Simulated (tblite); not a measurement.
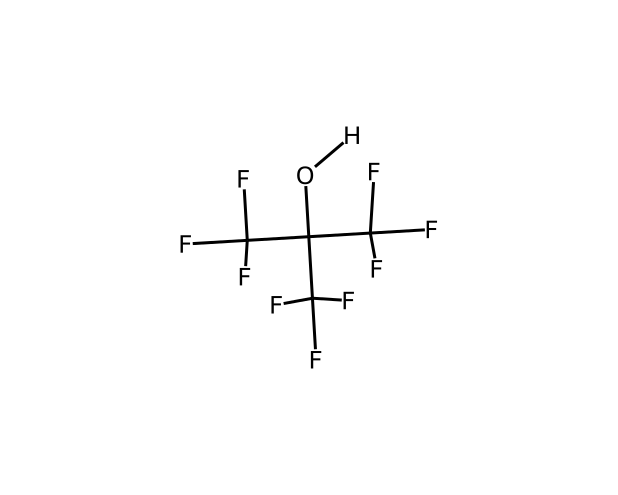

Simulated data, not a measurement (program: tblite).

A structural formula.

### Transcribe the drawing into SMILES.

OC(C(F)(F)F)(C(F)(F)F)C(F)(F)F

### What is the molecular formula?

C4HF9O.

The GFN2-xTB harmonic vibrations run behind this (15 atoms in its input) took 0.48 s (wall time) on 2 threads of Intel Xeon 6975P-C, with a peak memory of 0.18 GiB. The host was shared with other jobs, which can slow a run.
